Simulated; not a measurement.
# The band structure of BiBr₃ monolayer

BiBr₃ monolayer, with a = 7.162 Å in the plane. The plot shows bands computed with PBE (a plane-wave cutoff of 420 eV and 12 × 12 × 1 k-points). Zero is the top of the valence band.

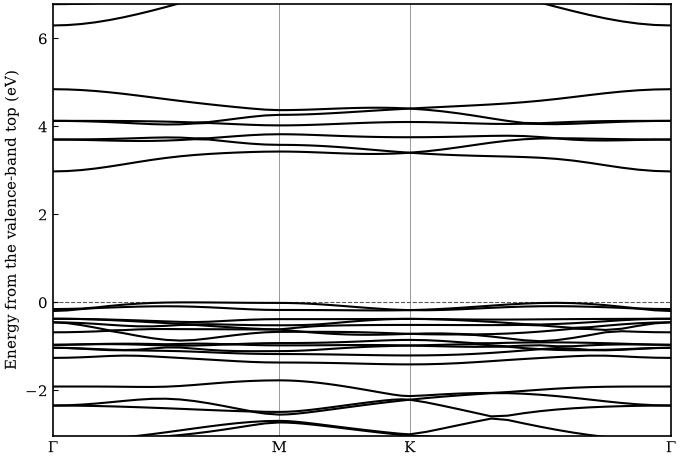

On the lines shown, the highest filled state is between M and Γ (about 37 % of the way from M), the lowest empty one at Γ. That makes an indirect gap of 2.98 eV. Vertical transitions start at 3.13 eV, at Γ. Another maximum, between Γ and K (about 44 % of the way from Γ), lies only 10 meV lower. The top valence bands (2 of them) reach down to −0.2 eV. A gap of 0.2 eV parts them from the next set. Gaps from PBE tend to fall short of measured ones, often by a third or more. Spin–orbit coupling is left out.

| point | highest filled (eV) | lowest empty (eV) | difference (eV) |
| --- | --- | --- | --- |
| Γ | −0.15 | 2.98 | 3.13 |
| M | −0.01 | 3.43 | 3.44 |
| K | −0.18 | 3.40 | 3.58 |

Cost of the run (SCF, bands and DOS, PBE-D3(BJ), BiBr3, 8 atoms, k-mesh 12×12×1, cutoff 420 eV): 83 s of wall time on 4 threads of Intel Xeon at 2.50GHz (Skylake/Cascade Lake), shared host.
